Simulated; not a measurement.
# Pb on Cu(110), ontop start, 2x2 cell: work function, bands and core levels, part 3 of 4

Wanted: core-level shifts and unfolded surface bands for Pb on Cu(110), ontop start, 2x2 cell. Spin–orbit coupling is left out of the bands throughout.

DFT, PBE, plane-wave PAW, scalar-relativistic; PAW set soft_1.

So far, work function, upper face (eV): step 2 (the clean face) 4.39; step 3 (relaxing the atoms) 4.06.

### Step 4. Layer-resolved bands, DOS and potential

This is the main run. States are solved along the surface zone's path and weighed by where they lie along the normal, since photoemission sees the top layers. The cell holds 4 small cells, so the bands are unfolded.

input.yaml reads:

```yaml
crystal:
  lattice:
    - [7.26, 0.0, 0.0]
    - [0.0, 5.1335952314, 0.0]
    - [0.0, 0.0, 22.7835952314]
  atoms:
    - { symbol: Pb, position: [0.2503013251, 0.0, 0.6226731258] }
    - { symbol: Cu, position: [-0.029725415, 0.0, 0.551256128] }
    - { symbol: Cu, position: [0.5299657934, 0.0, 0.5512472266] }
    - { symbol: Cu, position: [0.0004428011, 0.5, 0.5537053609] }
    - { symbol: Cu, position: [0.4996641924, 0.5, 0.5536841504] }
    - { symbol: Cu, position: [0.2500102854, 0.2484258182, 0.5014242898] }
    - { symbol: Cu, position: [0.7500674379, 0.2589020023, 0.4969267061] }
    - { symbol: Cu, position: [0.2500102854, 0.7515741818, 0.5014242898] }
    - { symbol: Cu, position: [0.7500674379, 0.7410979977, 0.4969267061] }
    - { symbol: Cu, position: [0.0, 0.0, 0.441844121] }
    - { symbol: Cu, position: [0.5, 0.0, 0.441844121] }
    - { symbol: Cu, position: [0.0, 0.5, 0.441844121] }
    - { symbol: Cu, position: [0.5, 0.5, 0.441844121] }
    - { symbol: Cu, position: [0.25, 0.25, 0.38551417] }
    - { symbol: Cu, position: [0.75, 0.25, 0.38551417] }
    - { symbol: Cu, position: [0.25, 0.75, 0.38551417] }
    - { symbol: Cu, position: [0.75, 0.75, 0.38551417] }
    - { symbol: Cu, position: [0.0, 0.0, 0.329184219] }
    - { symbol: Cu, position: [0.5, 0.0, 0.329184219] }
    - { symbol: Cu, position: [0.0, 0.5, 0.329184219] }
    - { symbol: Cu, position: [0.5, 0.5, 0.329184219] }
kpoints:
  mp_grid: { grid: [6, 8, 1] }
scf:
  occupations: { method: fermi_dirac, width: 0.05 }
  n_extra_bands: 20
hamiltonian:
  xc: pbe
  pseudopotentials: { kind: paw, paw: { folder: soft_1 } }
output:
  forces: true
  write_potential: true
  volumetric_format: []
  dos:
    projected:
      site_lists:
        adsorbate: [0]
        layer_1: [1, 2, 3, 4]
        layer_2: [5, 6, 7, 8]
        layer_3: [9, 10, 11, 12]
        other_layers: [13, 14, 15, 16, 17, 18, 19, 20]
    de: 0.05
    e_range: [-30, 12]
    method: { smearing: { sigma: 0.15, scheme: gaussian } }
  eigenstates:
    kpoints:
      - [0.0, 0.0, 0.0]
      - [-0.125, 0.0, 0.0]
      - [-0.25, 0.0, 0.0]
      - [-0.375, 0.0, 0.0]
      - [0.5, 0.0, 0.0]
      - [0.375, 0.0, 0.0]
      # [... 9 more points ...]
      - [0.0, -0.2, 0.0]
      - [0.0, -0.1, 0.0]
    e_range: [-8.0, 4.0]
    unfold:
      supercell_matrix: [[2, 0, 0], [0, 2, 0], [0, 0, 1]]
      layers:
        axis: 3
        edges: [0.153619, 0.387339, 0.441444, 0.510414, 0.588188, 0.798237]
efield:
  axis: 3
  dipole_correction: true
```

Started as:

```sh
$ dft run input.yaml --threads 8 --pin off --max-ram 40960MiB --backend cuda --events-out ev --progress --plain --runs-dir out
```

Numbers of over 12 decimals in the logs are rounded to 6 here.

The log of the run:

```text
[...]
Crystal: 21 atoms, lattice volume = 849.142 Å³
Basis set: ecut = 420 eV, 16621 PW (Γ), exchange–correlation on 100×72×320 points (8 copies of the dense FFT grid, shifted against one another)
Bands: 217, of which v1, the nominal top of the filled ones, is band 197 counted from 1 (196 counted from 0)
Symmetry: 2 space group operations
[...]
k-points: 20 of 48 (time reversal used)
[...]
SCF iter   1: F=—  HF=-144421.399584 eV  |F-HF|=—  |Δ(HF+E_count)|=         —  Δρ=1.31e-1  dr2=9.05e1  ethr=3.10e-3  p=0.000 e·Å  D=3.34e-6 V/Å  ΔV_dip=-0.00 eV  dr2_dipole=3.72e-1  V_vac-E_F(+/−)=4.39/4.39 eV  ⟨swp⟩=7.7  Hψ=18808  notcnv=0  defer=28
[...]
SCF iter   6: F=—  HF=-144405.621808 eV  |F-HF|=—  |Δ(HF+E_count)|=   2.05e-2  Δρ=1.94e-3  dr2=2.06e-2  ethr=1.58e-5  p=0.043 e·Å  D=9.09e-3 V/Å  ΔV_dip=-0.21 eV  dr2_dipole=4.34e-7  V_vac-E_F(+/−)=4.13/4.33 eV  ⟨swp⟩=2.0  Hψ=6612  notcnv=0  defer=174
[...]
SCF 1 converged in 15 iterations: F = -144405.622905 eV  dr2 = 6.64e-8
[...]
SCF converged after 15 iterations
[...]
```

Elapsed: 9.1 s, on 1 × NVIDIA GB200 with 8 threads of Arm Neoverse V2, shared host; peak memory 3.5 GiB; 29 s of CPU time.

Reading the cycles: dr2 is the Hartree energy of the density residual (eV), the measure of convergence; HF is the Harris–Foulkes estimate of the energy, which meets the free energy F at convergence.

Numbers from this step:

| Quantity | Value |
| --- | --- |
| free energy | -144405.6229 eV |
| energy at zero smearing | -144405.5864 eV |
| smearing term TS | 0.07305 eV |
| Fermi energy | 2.090 eV |
| share of occupied states in no projected shell | 0.0123 of the occupied states in the window |
| DOS at the Fermi level | 8.499 states/eV/cell |
| work function, upper face | 4.045 eV |
| work function, lower face | 4.302 eV |

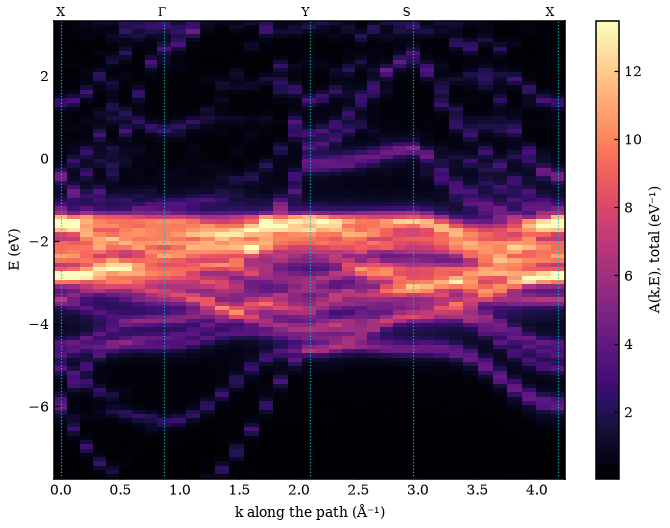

A(k,E), total over k along the path and E. Zero: Fermi level.

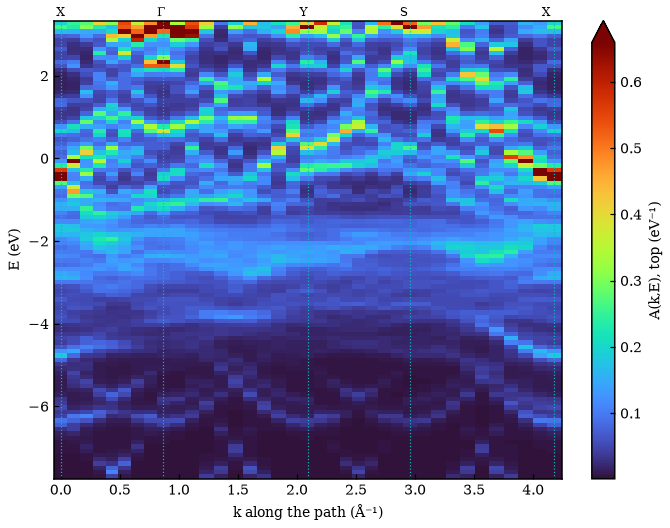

A(k,E), top over k along the path and E. Zero: Fermi level.

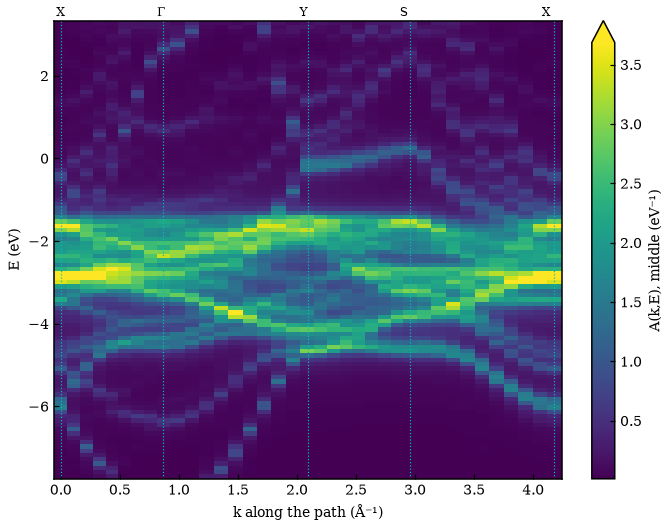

A(k,E), middle over k along the path and E. Zero: Fermi level.

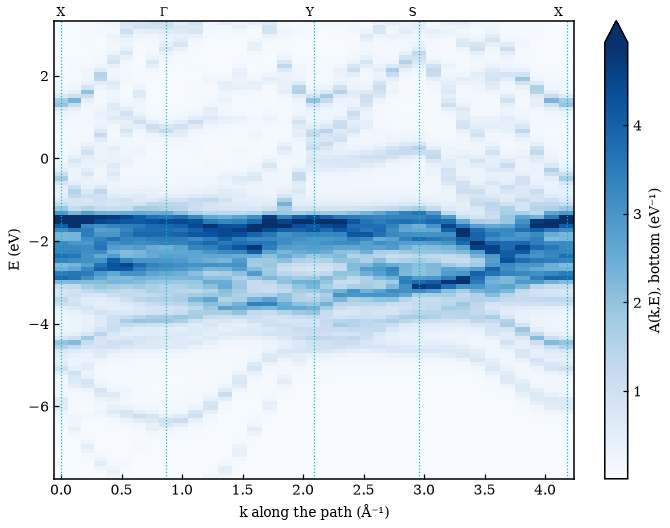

A(k,E), bottom over k along the path and E. Zero: Fermi level.

Peaks of A(k,E) at the labelled points: for each region the eleven nearest the zero at most, each over 6 % of that point's highest, less those above the energy where the solved bands run out; weight and spread sum the levels within three half widths or 0.3 eV, so near peaks share levels. Peaks of the spectral function, the first 40 of 176 rows:

```csv
point,weight on,E (eV),A (1/eV),weight near the peak,rms spread of levels (eV)
X,total,-5.08,3.587,0.954,0
X,total,-4.74,3.723,1.991,0.124
X,total,-4.5,4.111,2.024,0.128
X,total,-3.42,6.833,2.243,0.078
X,total,-2.86,15.6,6.442,0.091
X,total,-2.36,10.9,5.268,0.134
X,total,-2.12,9.809,5.356,0.154
X,total,-1.6,14.72,7.779,0.118
X,total,-1.5,14.29,8.192,0.141
X,total,-0.44,4.88,1.701,0.047
X,total,1.34,3.217,0.981,0.005
X,top,-4.76,0.187,0.062,0.046
X,top,-2.88,0.161,0.07,0.095
X,top,-2.34,0.119,0.056,0.164
X,top,-1.68,0.182,0.086,0.113
X,top,-1.1,0.158,0.057,0.08
X,top,-0.38,1.207,0.39,0.026
X,top,0.26,0.097,0.017,0.013
X,top,0.68,0.203,0.059,0.009
X,top,1.34,0.098,0.028,0.018
X,top,2.3,0.088,0.025,0.039
X,top,3.16,0.264,0.101,0.062
X,middle,-6.02,1.602,0.748,0.088
X,middle,-5.88,1.479,0.748,0.088
X,middle,-5.08,1.072,0.294,0
X,middle,-4.74,0.813,0.351,0.12
X,middle,-4.5,0.659,0.362,0.13
X,middle,-3.42,2.231,0.732,0.074
X,middle,-2.86,4.824,2.124,0.094
X,middle,-2.38,2.442,1.08,0.131
X,middle,-2.1,2.038,1.123,0.158
X,middle,-1.62,3.978,1.685,0.097
X,middle,-0.42,0.862,0.301,0.055
X,bottom,-6.02,0.655,0.32,0.088
X,bottom,-5.86,0.707,0.32,0.088
X,bottom,-5.08,0.98,0.268,0
X,bottom,-4.5,2.22,0.735,0.075
X,bottom,-3.44,1.384,0.419,0.054
X,bottom,-2.86,4.104,1.544,0.079
X,bottom,-2.36,3.726,1.882,0.133
```

The DOS has structure finer than the step of the table below, so its rows give means over 2 eV, whole bins alone (the curve runs from -18.7 to 4.38 eV). Peaks (eV: height): total -16.7: 35.0, -2.7: 81.3, -1.6: 100; Cu 3d -2.7: 78.0, -1.6: 98.3; Cu 4s -6.0: 3.57, -5.5: 3.82, -4.4: 4.39, 1.0: 3.65; Cu 4p* 1.4: 3.09, 2.3: 4.16, 3.4: 6.25; Pb 6p -2.4: 0.616, -0.4: 1.18, 0.1: 1.39, 3.3: 0.766.

* holds the states left over by the projection beside any projected weight of its own. The DOS by E, zero at the Fermi level; means over each step; values in states/eV/cell:

```csv
E (eV),total,Cu 3d,Cu 4s,Cu 4p*,Pb 6p,Pb 6s,Pb 5d
-16,4.90,0.00635,0.00608,1.6e-4,1.5e-4,2.4e-5,4.89
-14,0,0,0,0,0,0,0
-12,0,0,0,0,0,0,0
-10,0.148,0.00312,0.0695,8.6e-4,0.00186,0.0724,6.2e-5
-8,2.07,0.0648,1.31,0.0206,0.0123,0.662,6.2e-4
-6,4.03,0.969,2.84,0.101,0.0322,0.0867,0.00106
-4,34.4,30.9,2.71,0.483,0.190,0.0597,0.00475
-2,67.3,64.5,1.75,0.514,0.465,0.0567,0.00402
0,7.78,2.32,2.97,1.40,1.06,0.0130,5.4e-4
2,6.80,0.588,2.57,3.09,0.538,0.0149,5.2e-4
```

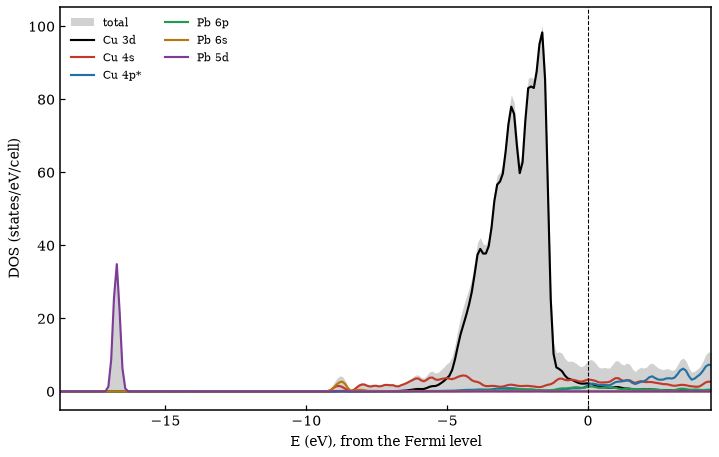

DOS against E.

Simulated valence spectra by photon energy, shown to 13 eV, since a deeper line would dwarf them at some energies; the 100 % can be that line's tail at the edge; this run's widths, added to any smearing of the DOS itself: Gaussian 0.15 eV, Lorentzian 0.2 eV. The intensity by binding energy, zero at the Fermi level; values in % of the maximum within 13 eV:

```csv
binding energy (eV),21.2 eV,60 eV,1486.7 eV,5950 eV
0,4.22,3.08,3.89,13.9
2,96.6,96.8,96.1,97.5
4,40.3,40.1,41.0,50.9
6,2.05,1.91,3.27,18.2
8,0.698,0.482,1.40,13.0
10,0.182,0.214,0.254,1.20
12,-,0.203,0.202,0.951
```

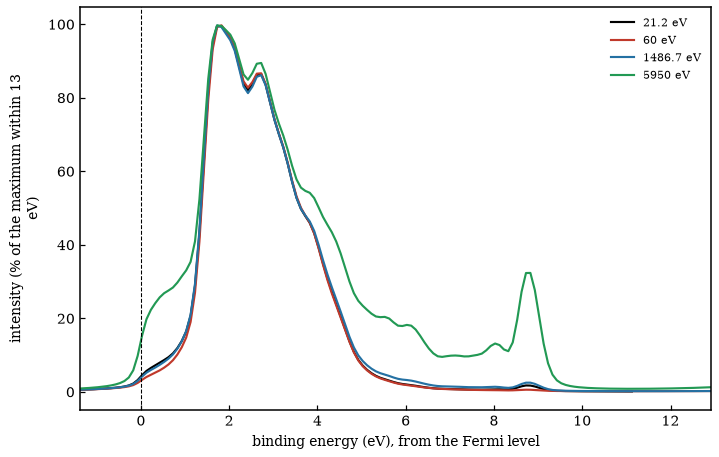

Intensity against binding energy.

Maxima picked by a test of local sharpness, so broad peaks and shoulders can be missing; peaks within 0.45 eV of a curve's cut are left out. Valence peaks, by row:

```csv
photon energy (eV),binding energy (eV),height (% of the maximum within 13 eV),main shell,its share (%)
21.2,2.7,86.83,Cu 3d,98.57
21.2,1.75,100,Cu 3d,98.98
60,16.75,140.3,Pb 5d,99.94
60,2.7,87.05,Cu 3d,99.77
60,1.8,100,Cu 3d,99.85
1487,16.75,126.6,Pb 5d,99.93
1487,2.7,86.47,Cu 3d,98.62
1487,1.75,100,Cu 3d,99.05
5950,16.75,927.3,Pb 5d,99.98
5950,8.75,33.03,Pb 6s,81.92
5950,8.05,13.21,Cu 4s,51.67
5950,6.05,18.28,Cu 4s,78.27
5950,2.7,89.86,Cu 3d,85.14
5950,1.75,100,Cu 3d,89.07
```

The planar mean, electrostatic potential oscillates, so the rows of the table below give means over windows of 1.28 Å about each position, cut where the curve ends. Its maxima inside the range that stand out by 2 % of the span (Å: eV): 8.1: -7.35, 9.4: -7.59, 10.7: -7.25, 12.0: -8.74. Its minima: 7.5: -10.9, 8.8: -11.4, 10.1: -11.5, 11.4: -11.5, 12.5: -11.3.

From the Fermi level. The planar mean, electrostatic potential by z; means over each step:

```csv
z (Å),"planar mean, electrostatic potential (eV)"
0.64,4.29
1.92,4.30
3.20,4.30
4.48,4.28
5.76,3.85
7.04,-4.79
8.32,-9.35
9.60,-9.54
10.88,-9.35
12.16,-10.0
13.44,-2.95
14.72,0.923
16.00,3.83
17.28,4.04
18.56,4.04
19.84,4.04
21.12,4.06
22.40,4.17
```

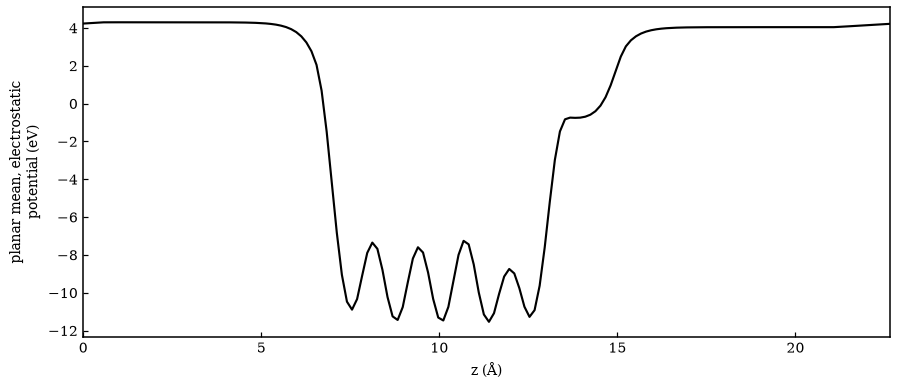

Planar mean, electrostatic potential, plotted against z.

Shapes are the site's partial DOS without matrix elements, which overweights lines from ligand s bands. Table of intensity, Cu L-alpha by emission energy less the core level's binding energy, zero at the Fermi level; read off at these points:

```csv
emission energy less the core level's binding energy (eV),"intensity, Cu L-alpha (% of the unpolarised maximum)"
-18.0,0.122
-17.0,0.150
-16.0,0.165
-15.0,0.188
-14.0,0.223
-13.0,0.269
-12.0,0.333
-11.0,0.422
-10.0,0.559
-9.0,0.817
-8.0,1.19
-7.0,2.02
-6.0,4.56
-5.0,15.4
-4.0,47.8
-3.0,85.3
-2.1,99.7
-2.0,98.7
-1.0,36.9
0.0,7.86
1.0,2.78
```

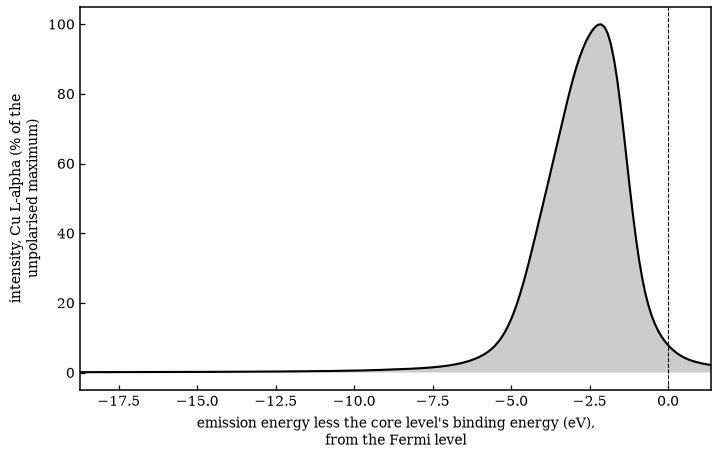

Intensity, Cu L-alpha against emission energy less the core level's binding energy.

Sums over each group's atoms; left-over states aren't shared out by site. Site centres, by row:

```csv
group,element,shell,occupied states,centre of occupied part (eV),centre up to the window's top (eV)
adsorbate,Pb,6s,1.896,-7.607,-7.269
adsorbate,Pb,6p,2.406,-1.826,0.1607
adsorbate,Pb,5d,9.994,-16.71,-16.7
layer 1,Cu,4s,3.944,-3.969,-1.629
layer 1,Cu,3d,39.22,-2.522,-2.464
layer 2,Cu,4s,4.083,-4.64,-2.47
layer 2,Cu,3d,39.18,-2.815,-2.749
layer 3,Cu,4s,4.148,-4.699,-2.572
layer 3,Cu,3d,39.2,-2.807,-2.744
other layers,Cu,4s,8.287,-3.914,-1.968
other layers,Cu,3d,78.55,-2.498,-2.445
```

Broadened DOS, unweighted empty DOS against E, zero at the Fermi level; read off at these points:

```csv
E (eV),"broadened DOS, unweighted empty DOS (states/eV/cell)"
-0.50,0.108
0.00,4.09
0.50,6.82
1.00,7.59
1.08,7.67
1.50,6.89
2.00,6.70
2.50,6.64
3.00,6.59
3.38,7.59
3.50,7.29
```

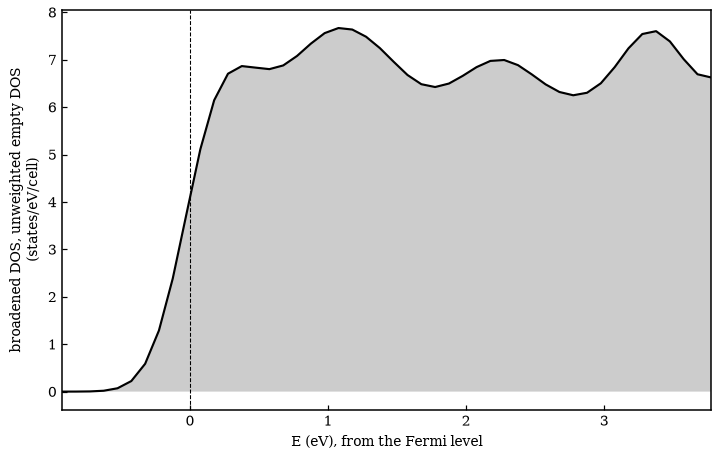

Broadened DOS, unweighted empty DOS against E.

The spectra weight each projected shell by its atomic cross section (Dirac–Hartree–Slater) and angular factor, for unpolarised light with the analyser at 54.7° from the beam. Broadening, on top of any smearing of the DOS itself: a Gaussian of 0.15 eV and a Lorentzian of 0.2 eV plus 0 times the binding energy (full widths), Fermi edge at 300 K. Each atom is damped by exp[−depth/(λ cos θ)], θ = 0° from the normal, λ from the universal curve. Curves are cut 10 eV under the photon energy, above any shell that the free atom's threshold puts out of reach, or at the lower edge of the window: 11.2 eV at 21.2 eV, 18.8 eV at 60 eV, 18.8 eV at 1486.7 eV and 18.8 eV at 5950 eV. A star in tables and legends marks shells that hold the states left over by the projection (1.2 % of the filled ones), a stand-in for orbitals that the files don't project on. Dipole terms alone, which is rough above 3 keV; no background, satellites or final-state effects.

Share of each shell in the spectrum's area (%), by photon energy:

```csv
shell,21.2 eV,60 eV,1486.7 eV,5950 eV
Pb 6s,0.5,0.0,0.5,3.3
Pb 6p,2.2,0.1,0.4,2.2
Pb 5d,0.0,23.7,21.3,58.4
Cu 4s,0.3,0.2,2.8,10.8
Cu 3d,96.8,75.9,74.9,25.1
```

Cross sections used, in Mb an electron:

```csv
shell,21.2 eV,60 eV,1486.7 eV,5950 eV
Pb 6s,0.31,0.020,4.9e-4,4.6e-5
Pb 6p,0.99,0.053,2.8e-4,2.4e-5
Pb 5d,-,2.6,0.0037,1.5e-4
Cu 4s,0.027,0.028,2.8e-4,1.5e-5
Cu 3d,0.80,1.0,8.0e-4,3.7e-6
```

Regions along c: top from 13.4 to 18.2 Å, middle from 10.1 to 11.6 Å, bottom from 3.5 to 8.8 Å. The top region begins above the slab's first layer, so it holds the added atoms alone, and the space between regions isn't listed.

The largest force component on a free atom is 0.032 eV/Å, a little over the usual target of 0.03 eV/Å. At the Fermi level the DOS is 8.50 states/eV a cell.

(Continued in part 4 of 4.)

[Logs are printed without paths, hosts, clocks, repeated set-up lines and the standing remarks that a program may print on its own settings, such as how far it seeks lower states.]

[Hosts, paths, dates, database ids (printed as entryN), source tags and the programs' standing remarks are cut or masked in the printed files.]

[Maps of the electrostatic potential energy from the program leave out the sawtooth potential of an applied field or a dipole correction, so their vacuum need not be flat; work functions include it.]
